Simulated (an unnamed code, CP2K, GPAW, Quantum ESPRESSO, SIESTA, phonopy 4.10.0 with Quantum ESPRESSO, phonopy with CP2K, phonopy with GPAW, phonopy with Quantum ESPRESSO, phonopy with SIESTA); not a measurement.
# TiO2 (P-6m2): zone-centre modes from displaced atoms

Aim: the zone-centre modes of TiO2 (P-6m2) from the forces on displaced atoms, in more than one program.

Program: Quantum ESPRESSO 7.5. Level of theory: DFT LDA, scalar-relativistic, plane waves, JTH PAW pseudopotentials (first level). Results are calculated unless marked as measured.

### Step 1. The structure

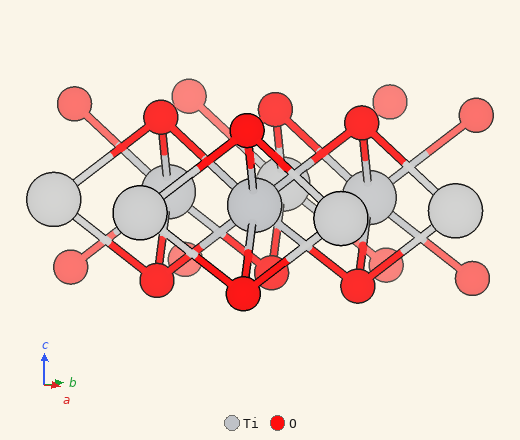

The starting structure, seen slightly off an axis (titanium light grey, oxygen red). 2×2×1 cells are drawn. Some periodic images of atoms are drawn too.

The cell holds 3 atoms: 1 Ti and 2 O. Its edges and angles: a = 3.020 Å, b = 3.020 Å, c = 20.000 Å, α = 90.0°, β = 90.0°, γ = 120.0°. Vacuum lies along c.

### Step 2. A first look

A cheap run with smearing and empty bands tells whether the crystal has a gap, which sets the smearing width and the k meshes later on.

This step: DFT LDA, scalar-relativistic, plane waves, PAW; PAW set soft_1 (unnamed code).

Input file input.yaml:

```yaml
crystal:
  lattice:
    - [3.02, 0.0, 0.0]
    - [-1.51, 2.6154, 0.0]
    - [0.0, 0.0, 20.0]
  atoms:
    - { symbol: Ti, position: [0.333333, 0.666667, 0.5] }
    - { symbol: O, position: [0.666667, 0.333333, 0.56125] }
    - { symbol: O, position: [0.666667, 0.333333, 0.43875] }
kpoints:
  mp_grid: { grid: [9, 9, 1] }
hamiltonian:
  xc: lda
  pseudopotentials: { kind: paw, paw: { folder: soft_1 }, xc_functional: pbe }
scf:
  occupations: { method: gaussian, width: 0.1 }
output:
  forces: true
  stress: true
  eigenvalues: true
```

Launch:

```
dft run input.yaml --threads 2 --pin off --max-ram 5120MiB --backend cpu --events-out ev --progress --plain --runs-dir out
```

Numbers of over 12 decimals in the logs are rounded to 6 here.

The log of the run:

```text
Warning: the atoms were moved onto the symmetric positions of the space group found under crystal.symmetry.tolerance 1.0e-5 (fractional; no operation is sought that the atoms, as they stand in a round, miss by more than twice it, and no atom is moved by as much as it), and the run uses the moved positions. Before a round's move an operation carried an atom to 4.03e-6 Å from where it should land, the largest such dist [...]
Engine: dft, aarch64-unknown-linux-gnu
Pseudopotentials: kind: paw
Pseudopotential: Ti, paw, valence charge 12, recommended cutoff 420 eV (normal), soft_1/Ti.paw
Pseudopotential: O, paw, valence charge 6, recommended cutoff 420 eV (normal), soft_1/O.paw
Functional definition: SPW92
  exchange = slater_x
  correlation = pw_c
Crystal: 3 atoms, lattice volume = 157.970 Å³
Basis set: ecut = 420 eV, 3019 PW (Γ)
Bands: 16, of which v1, the nominal top of the filled ones, is band 12 counted from 1 (11 counted from 0)
[...]
E_core_change = 0.519794  (= ΣΔE_core)
  E_smearing   = -0.000000  (= −TS)
  E_closure    = -0.000000  (closes the sum)
  Σ components = -3562.300251   (vs F -3562.300251, Δ=0.00e0)
--- Forces (eV/Å), atoms counted from 1 ---
  atom   1  Ti     0.00000000    -0.00000000     0.00000000
  atom   2  O      0.00000000    -0.00000000    -3.28383299
  atom   3  O      0.00000000    -0.00000000     3.28383299
  max |Σ_I F_I| component: 4.44e-16 eV/Å
--- Stress (GPa, compression-positive) ---
       -7.588449       0.000000       0.000000
       -0.000000      -7.588449       0.000000
        0.000000       0.000000      -8.153789
  P = ⅓ Tr σ = -7.7769 GPa (-77.769 kbar)
--- Band table (eV; the first three rows and the last of 12) ---
  k-point 0: bands = [... 8 lower, -7.7146, -6.6734, -6.6734, -5.7105, -3.0085, -2.1330, -2.1330, -1.9840]
  k-point 1: bands = [... 8 lower, -7.6011, -6.9380, -6.8259, -5.6120, -3.3286, -2.1671, -2.0653, -2.0168]
  k-point 2: bands = [... 8 lower, -7.4571, -7.3120, -7.1696, -5.5906, -3.9192, -2.2364, -2.0279, -1.9082]
  k-point 11: bands = [... 8 lower, -8.1771, -8.0247, -7.0253, -5.9598, -4.3088, -2.9842, -1.5116, -1.4952]
[key lines of the parts left out:]
SCF converged after 10 iterations
Free energy (F): -3562.300251 eV
Fermi energy:    -5.017713 eV
```

The job ended after 3.2 s (2 threads of Arm Neoverse N1, shared host; peak memory 0.32 GiB).

Worked out from the results:

```
gap on the k-mesh : 1.075 eV
area per atom     : 2.633 Å²
```

A gap of 1.1 eV opens on this mesh, so the crystal is taken as an insulator.

### Step 3. The level's own cell, Quantum ESPRESSO LDA

A level has its own equilibrium cell, which is sought here; levels that aren't relaxed below take the first one's cell. Plane waves with JTH PAW potentials: the basis doesn't move with the atoms and converges with the cutoff.

This step: DFT LDA, scalar-relativistic, plane waves, JTH PAW pseudopotentials (Quantum ESPRESSO 7.5).

Input file relax.py:

```python
import os
import numpy as np
from ase.io import read, write
from ase.calculators.espresso import Espresso, EspressoProfile
from ase.constraints import FixSymmetry
from ase.optimize import BFGS
from ase.filters import FrechetCellFilter

def calculator(label):
    return Espresso(profile=EspressoProfile(command='mpirun -n 2 pw.x -nk 2', pseudo_dir=os.path.abspath('pseudo')), directory=label,
                    pseudopotentials={'Ti': 'Ti.upf', 'O': 'O.upf'}, kpts=(9, 9, 1),
                    input_data=dict(ecutwfc=68.0, ecutrho=340.0, occupations='smearing', smearing='gaussian', degauss=0.002, conv_thr=1e-10,
                                    mixing_beta=0.7, electron_maxstep=200, tprnfor=True, tstress=True))

atoms = read('POSCAR')
atoms.set_constraint(FixSymmetry(atoms, symprec=1e-3))
atoms.calc = calculator('relax')
opt = BFGS(FrechetCellFilter(atoms, mask=[1, 1, 0, 0, 0, 1]), trajectory='relax.traj')
if not opt.run(fmax=0.002, steps=80):
    raise RuntimeError('relaxation not converged')
print('cell', atoms.cell.cellpar().round(4), 'volume per atom', round(atoms.get_volume() / len(atoms), 4))
```

Input file POSCAR:

```
Ti O 
 1.0000000000000000
     3.0200000000000000    0.0000000000000000    0.0000000000000000
    -1.5100000000000000    2.6154000000000002    0.0000000000000000
     0.0000000000000000    0.0000000000000000   20.0000000000000000
 Ti  O  
   1   2
Direct
  0.3333330000000000  0.6666670000000000  0.5000000000000000
  0.6666670000000001  0.3333330000000000  0.5612500000000001
  0.6666670000000001  0.3333330000000000  0.4387500000000000
```

Launch:

```
python relax.py
```

The log of the run:

```text
[clock times left out]
Step          Energy          fmax
BFGS:    0    -3560.038762        3.262558
BFGS:    1    -3560.461058        2.295845
BFGS:    2    -3560.814568        2.534393
BFGS:    3    -3560.938496        0.813995
BFGS:    4    -3560.962232        0.584096
BFGS:    5    -3560.992698        0.173729
BFGS:    6    -3560.993525        0.043194
BFGS:    7    -3560.993586        0.000424
cell [  2.8267   2.8267  20.      90.      90.     120.    ] volume per atom 46.1315
```

Step by step:

```
step  energy less that of the first step (eV)  largest force (eV/Å)  volume (Å³)
   1                                   0.0000                3.2626       157.97
   2                                  -0.4223                2.2958       154.29
   3                                  -0.7758                2.5344       141.62
   4                                  -0.8997                0.2062       144.63
   5                                  -0.9235                0.2962       142.95
   6                                  -0.9539                0.1737       138.44
   7                                  -0.9548                0.0432       138.38
   8                                  -0.9548                0.0003       138.39
```

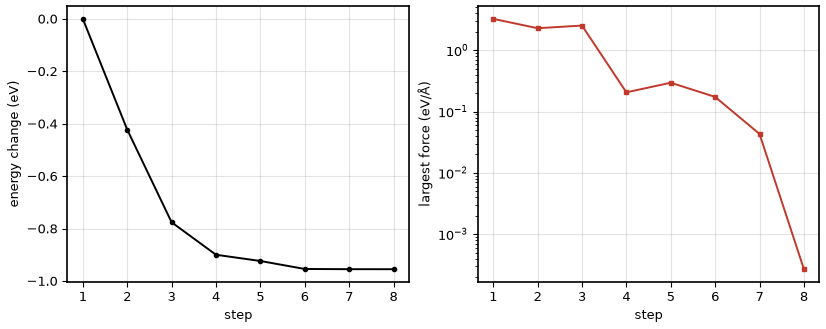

Energy and largest force along the relaxation.

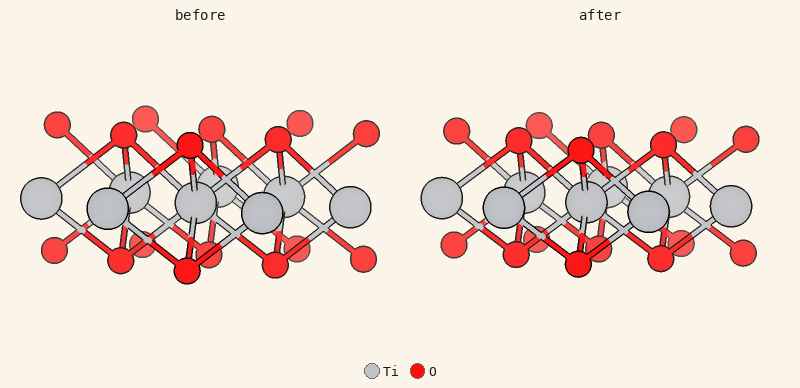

Before and after, at one scale.

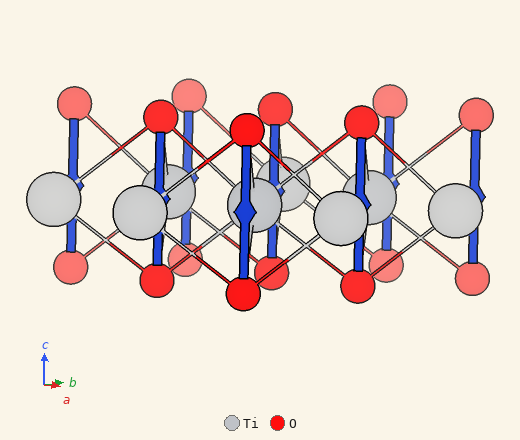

Displacements in the relaxation, exaggerated, measured against the changing cell; the longest in the cell stands for 0.11 Å. 2×2×1 cells are drawn. Some periodic images of atoms are drawn too.

```
cell as run  before  after  change
      a (Å)   3.020  2.827  -6.4 %
      b (Å)   3.020  2.827  -6.4 %
```

The atoms that moved most (Å, along periodic axes as changes of fractional coordinates times the final cell, across vacuum about the mean position):

```
atom     dx     dy      dz  length
  O2  0.000  0.000  -0.114   0.114
  O3  0.000  0.000   0.114   0.114
```

The relaxed structure:

```
CELL_PARAMETERS angstrom
2.82670 0.00000 0.00000
-1.41335 2.44799 0.00000
0.00000 0.00000 20.00000
ATOMIC_POSITIONS crystal
Ti 0.33333 0.66667 0.50000
O 0.66667 0.33333 0.55555
O 0.66667 0.33333 0.44445
```

Numbers from this step:

* area per atom: 2.307 Å²

The cutoff is raised for this step, since the stress converges more slowly than the forces and a low one would shrink the cell.

### Step 4. Displaced cells, Quantum ESPRESSO LDA (own cell)

At the zone centre all cells move alike, so single atoms of the unit cell are moved, by 0.02 Å along the few directions that symmetry leaves unlike. In this tall cell the chosen directions point almost along c, so the in-plane shifts are only some thousandths of an Å and the in-plane and shear modes carry more noise.

Input file forces.py:

```python
import os
import numpy as np
from ase.io import read, write
from ase.calculators.espresso import Espresso, EspressoProfile
from glob import glob

def calculator(label):
    return Espresso(profile=EspressoProfile(command='mpirun -n 2 pw.x -nk 2', pseudo_dir=os.path.abspath('pseudo')), directory=label,
                    pseudopotentials={'Ti': 'Ti.upf', 'O': 'O.upf'}, kpts=(9, 9, 1),
                    input_data=dict(ecutwfc=50.0, ecutrho=250.0, occupations='smearing', smearing='gaussian', degauss=0.002, conv_thr=1e-10,
                                    mixing_beta=0.7, electron_maxstep=200, tprnfor=True, tstress=False))

forces = []
for name in sorted(glob('POSCAR-*')):
    atoms = read(name, format='vasp')
    atoms.calc = calculator(name.replace('POSCAR', 'disp'))
    forces.append(atoms.get_forces())
    print(name, 'energy', round(atoms.get_potential_energy(), 6), 'eV  largest force', round(float(abs(forces[-1]).max()), 5), 'eV/A', flush=True)
np.save('forces.npy', np.array(forces))
```

Input file POSCAR:

```
Ti O 
 1.0000000000000000
     2.8266973169689691    0.0000000000000000    0.0000000000000000
    -1.4133486834844842    2.4479916708706839    0.0000000000000000
     0.0000000000000000    0.0000000000000000   20.0000000000000000
 Ti  O  
   1   2
Direct
  0.3333333333333334  0.6666666666666666  0.5000000000000000
  0.6666666666666666  0.3333333333333334  0.5555455000000000
  0.6666666666666666  0.3333333333333334  0.4444545000000000
```

Input file displace.py:

```python
import phonopy
from phonopy.interface.calculator import read_crystal_structure, write_supercells_with_displacements

cell, info = read_crystal_structure('POSCAR', interface_mode='vasp')
ph = phonopy.Phonopy(cell, supercell_matrix=[1, 1, 1], primitive_matrix='P')
ph.generate_displacements(distance=0.02)
write_supercells_with_displacements('vasp', ph.supercell, ph.supercells_with_displacements)
ph.save('phonopy_disp.yaml')
print(len(ph.supercells_with_displacements), 'displaced supercells of', len(ph.supercell), 'atoms')
```

Launch:

```
python displace.py
python forces.py
```

The log of the run:

```text
POSCAR-001 energy -3560.937057 eV  largest force 0.55506 eV/A
POSCAR-002 energy -3560.938077 eV  largest force 0.45443 eV/A
POSCAR-003 energy -3560.93797 eV  largest force 0.47095 eV/A
```

The largest force components lie between 0.45 and 0.56 eV/Å. The forces are taken at 50 Ry, well under the cutoff of the relaxation, so they carry a larger basis error.

### Step 5. Force constants by phonopy, Quantum ESPRESSO LDA (own cell)

Forces over shifts give the constants, symmetry fills in the rest, and the drift of the forces is removed so that the acoustic modes vanish at Γ.

Input file phonons.py:

```python
import numpy as np
import phonopy

ph = phonopy.load('phonopy_disp.yaml', produce_fc=False, is_nac=False)
f = np.load('forces.npy')
ph.forces = f - f.mean(axis=1, keepdims=True)
ph.produce_force_constants()
ph.symmetrize_force_constants()
ph.run_qpoints([[0, 0, 0]])
print('THz', np.round(ph.qpoints.frequencies[0], 3))
ph.set_irreps([0, 0, 0], degeneracy_tolerance=0.05)
ph.show_irreps()
```

Launch:

```
python phonons.py
```

The log of the run:

```text
THz [-9.196 -9.196 -0.    -0.     0.    13.355 13.355 18.9   22.354]

-------------------------------
  Irreducible representations
-------------------------------
q-point: [0. 0. 0.]
Point group: -6m2
Point group at q-point: -6m2

Original rotation matrices:

     1         2         3         4         5         6
 --------  --------  --------  --------  --------  --------
  1  0  0  -1  1  0   0 -1  0   1  0  0  -1  1  0   0 -1  0
  0  1  0  -1  0  0   1 -1  0   0  1  0  -1  0  0   1 -1  0
  0  0  1   0  0 -1   0  0  1   0  0 -1   0  0  1   0  0 -1

     7         8         9        10        11        12
 --------  --------  --------  --------  --------  --------
  0 -1  0   1  0  0  -1  1  0   0 -1  0   1  0  0  -1  1  0
 -1  0  0   1 -1  0   0  1  0  -1  0  0   1 -1  0   0  1  0
  0  0 -1   0  0  1   0  0 -1   0  0  1   0  0 -1   0  0  1

Transformation matrix:

 1.000  0.000  0.000
 0.000  1.000  0.000
 0.000  0.000  1.000

Rotation matrices after transformation matrix:

     E        S3        C3        sgh       C3        S3
 --------  --------  --------  --------  --------  --------
  1  0  0  -1  1  0   0 -1  0   1  0  0  -1  1  0   0 -1  0
  0  1  0  -1  0  0   1 -1  0   0  1  0  -1  0  0   1 -1  0
  0  0  1   0  0 -1   0  0  1   0  0 -1   0  0  1   0  0 -1

    C'2       sgv       C'2       sgv       C'2       sgv
 --------  --------  --------  --------  --------  --------
  0 -1  0   1  0  0  -1  1  0   0 -1  0   1  0  0  -1  1  0
 -1  0  0   1 -1  0   0  1  0  -1  0  0   1 -1  0   0  1  0
  0  0 -1   0  0  1   0  0 -1   0  0  1   0  0 -1   0  0  1

Character table:

  1 (  -9.196): E''
    ( 2,   0.0) ( 1,   0.0) ( 1, 180.0) ( 2, 180.0) ( 1, 180.0) ( 1,   0.0)
    ( 0,   0.0) ( 0,   0.0) ( 0,   0.0) ( 0,   0.0) ( 0,   0.0) ( 0,   0.0)

  3 (   0.000): Not found. Try adjusting tolerance value in IRREPS.
    ( 3,   0.0) ( 2, 180.0) ( 0,   0.0) ( 1,   0.0) ( 0,   0.0) ( 2, 180.0)
    ( 1, 180.0) ( 1,   0.0) ( 1, 180.0) ( 1,   0.0) ( 1, 180.0) ( 1,   0.0)

  6 (  13.355): E'
    ( 2,   0.0) ( 1, 180.0) ( 1, 180.0) ( 2,   0.0) ( 1, 180.0) ( 1, 180.0)
    ( 0,   0.0) ( 0,   0.0) ( 0,   0.0) ( 0,   0.0) ( 0,   0.0) ( 0,   0.0)

  8 (  18.900): A2''
    ( 1,   0.0) ( 1, 180.0) ( 1,   0.0) ( 1, 180.0) ( 1,   0.0) ( 1, 180.0)
    ( 1, 180.0) ( 1,   0.0) ( 1, 180.0) ( 1,   0.0) ( 1, 180.0) ( 1,   0.0)

  9 (  22.354): A1'
    ( 1,   0.0) ( 1,   0.0) ( 1,   0.0) ( 1,   0.0) ( 1,   0.0) ( 1,   0.0)
    ( 1,   0.0) ( 1,   0.0) ( 1,   0.0) ( 1,   0.0) ( 1,   0.0) ( 1,   0.0)
```

Numbers from this step:

- highest optical zone-centre mode (no LO-TO term): 745.6 cm⁻¹
- lowest optical zone-centre mode: -306.7 cm⁻¹

No LO-TO term; unit eigenvectors of the mass-weighted matrix. Modes at Γ, with each element's share of the kinetic energy (negative means imaginary):

```
mode  frequency (cm⁻¹)  Ti %  O %
   1            -306.7     0  100
   2            -306.7     0  100
   3               0.0    60   40
   4               0.0    60   40
   5               0.0    60   40
   6             445.5    40   60
   7             445.5    40   60
   8             630.4    40   60
   9             745.6     0  100
```

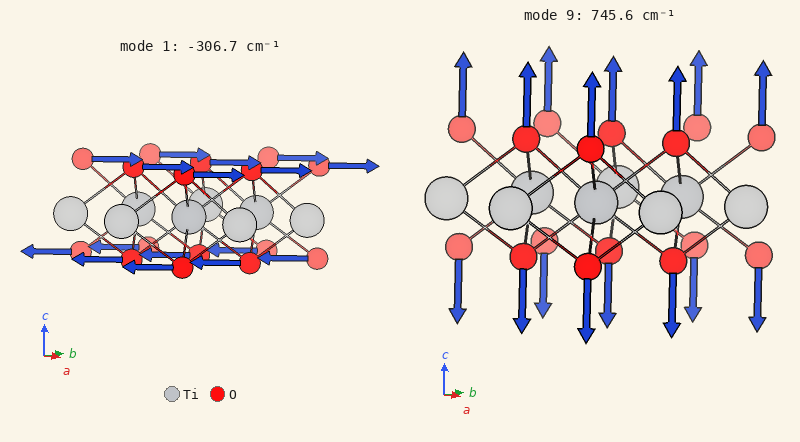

Displacement patterns of modes 1 and 9 at Γ; arrows are exaggerated. 2×2×1 cells are drawn. Some periodic images of atoms are drawn too.

The lowest optical mode at Γ is imaginary, 307i cm⁻¹.

### Step 6. Relaxing the cell, GPAW LDA

A level has its own equilibrium cell, which is sought here; levels that aren't relaxed below take the first one's cell. Plane waves don't move with the atoms and converge with the cutoff; the PAW setups add fixed atomic parts.

This step: DFT LDA, scalar-relativistic, plane waves, GPAW PAW setups (GPAW 26.7.0).

Input file relax.py:

```python
import os
import numpy as np
from ase.io import read, write
from gpaw import GPAW, PW, FermiDirac
from ase.constraints import FixSymmetry
from ase.optimize import BFGS
from ase.filters import FrechetCellFilter

def calculator(label):
    return GPAW(mode=PW(850), xc='LDA', kpts={'size': (9, 9, 1), 'gamma': True}, occupations=FermiDirac(0.01),
                convergence={'forces': 1e-4, 'density': 1e-7}, maxiter=200, txt=label + '.txt')

atoms = read('POSCAR')
atoms.set_constraint(FixSymmetry(atoms, symprec=1e-3))
atoms.calc = calculator('relax')
opt = BFGS(FrechetCellFilter(atoms, mask=[1, 1, 0, 0, 0, 1]), trajectory='relax.traj')
if not opt.run(fmax=0.002, steps=80):
    raise RuntimeError('relaxation not converged')
print('cell', atoms.cell.cellpar().round(4), 'volume per atom', round(atoms.get_volume() / len(atoms), 4))
```

POSCAR is that of step 4.

Launch:

```
mpirun -n 2 gpaw python relax.py
```

The log of the run:

```text
[clock times left out]
Step          Energy          fmax
BFGS:    0      -26.873924        0.081165
BFGS:    1      -26.874161        0.039239
BFGS:    2      -26.874296        0.014624
BFGS:    3      -26.874312        0.010398
BFGS:    4      -26.874336        0.002588
BFGS:    5      -26.874336        0.000405
cell [  2.8298   2.8298  20.      90.      90.     120.    ] volume per atom 46.2324
cell [  2.8298   2.8298  20.      90.      90.     120.    ] volume per atom 46.2324
```

Step by step:

```
step  energy less that of the first step (eV)  largest force (eV/Å)  volume (Å³)
   1                                   0.0000                0.0812       138.39
   2                                  -0.0002                0.0392       138.47
   3                                  -0.0004                0.0096       138.58
   4                                  -0.0004                0.0100       138.61
   5                                  -0.0004                0.0026       138.70
   6                                  -0.0004                0.0004       138.70
```

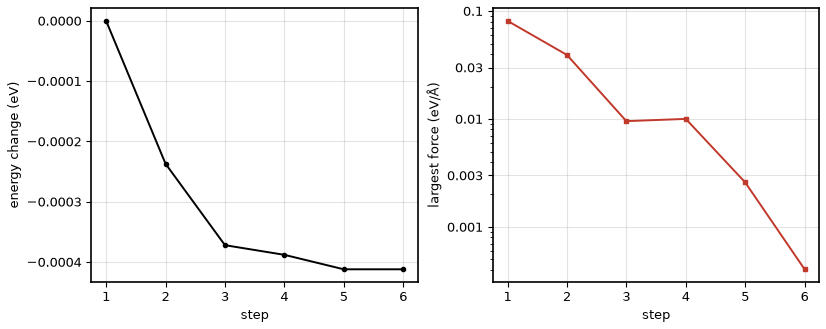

Energy and largest force along the relaxation.

```
cell as run  before  after  change
      a (Å)   2.827  2.830  +0.1 %
      b (Å)   2.827  2.830  +0.1 %
```

Final coordinates:

```cif
data_structure
_symmetry_space_group_name_H-M 'P 1'
_symmetry_Int_Tables_number 1
_cell_length_a 2.8298
_cell_length_b 2.8298
_cell_length_c 20.0000
_cell_angle_alpha 90.000
_cell_angle_beta 90.000
_cell_angle_gamma 120.000
_cell_volume 138.70
loop_
_atom_site_label
_atom_site_type_symbol
_atom_site_fract_x
_atom_site_fract_y
_atom_site_fract_z
_atom_site_occupancy
Ti1 Ti 0.33333 0.66667 0.50000 1
O2 O 0.66667 0.33333 0.55565 1
O3 O 0.66667 0.33333 0.44435 1
```

Numbers from this step:

| Quantity | Value |
| --- | --- |
| area per atom | 2.312 Å² |

The cutoff is raised for this step, since the stress converges more slowly than the forces and a low one would shrink the cell.

### Step 7. Displaced cells, GPAW LDA (own cell)

In this tall cell the chosen directions point almost along c, so the in-plane shifts are only some thousandths of an Å and the in-plane and shear modes carry more noise.

Input file forces.py:

```python
import os
import numpy as np
from ase.io import read, write
from gpaw import GPAW, PW, FermiDirac
from glob import glob
from ase.parallel import parprint, world

def calculator(label):
    return GPAW(mode=PW(650), xc='LDA', kpts={'size': (9, 9, 1), 'gamma': True}, occupations=FermiDirac(0.01),
                convergence={'forces': 1e-4, 'density': 1e-7}, maxiter=200, txt=label + '.txt')

forces = []
for name in sorted(glob('POSCAR-*')):
    atoms = read(name, format='vasp')
    atoms.calc = calculator(name.replace('POSCAR', 'disp'))
    forces.append(atoms.get_forces())
    parprint(name, 'energy', round(atoms.get_potential_energy(), 6), 'eV  largest force', round(float(abs(forces[-1]).max()), 5), 'eV/A', flush=True)
if world.rank == 0:
    np.save('forces.npy', np.array(forces))
```

Input file POSCAR:

```
Ti O 
 1.0000000000000000
     2.8297858557339715    0.0000000000000000    0.0000000000000000
    -1.4148929028669854    2.4506664527692621    0.0000000000000000
     0.0000000000000000    0.0000000000000000   20.0000000000000000
 Ti  O  
   1   2
Direct
  0.3333333333333332  0.6666666666666665  0.5000000000000000
  0.6666666666666666  0.3333333333333333  0.5556457000000000
  0.6666666666666666  0.3333333333333333  0.4443543000000000
```

displace.py is that of step 4.

Launch:

```
python displace.py
mpirun -n 2 gpaw python forces.py
```

The log of the run:

```text
POSCAR-001 energy -26.775688 eV  largest force 0.55456 eV/A
POSCAR-002 energy -26.777014 eV  largest force 0.4409 eV/A
POSCAR-003 energy -26.776248 eV  largest force 0.48814 eV/A
```

Worked out from the results:

```yaml
net_force_left_over_by_displaced_cell: 1.00e-5, 0.00448, 0.00199 eV/Å
```

The largest force components lie between 0.44 and 0.55 eV/Å. The forces are taken at 650 eV, well under the cutoff of the relaxation, so they carry a larger basis error.

(Continued in part 2 of 3.)

[Host names and launcher messages were left out of these logs when they were recorded.]

[Logs are printed without paths, hosts, clocks, repeated set-up lines and the standing remarks that a program may print on its own settings, such as how far it seeks lower states.]

[Hosts, paths, dates, database ids (printed as entryN), source tags and the programs' standing remarks are cut or masked in the printed files.]
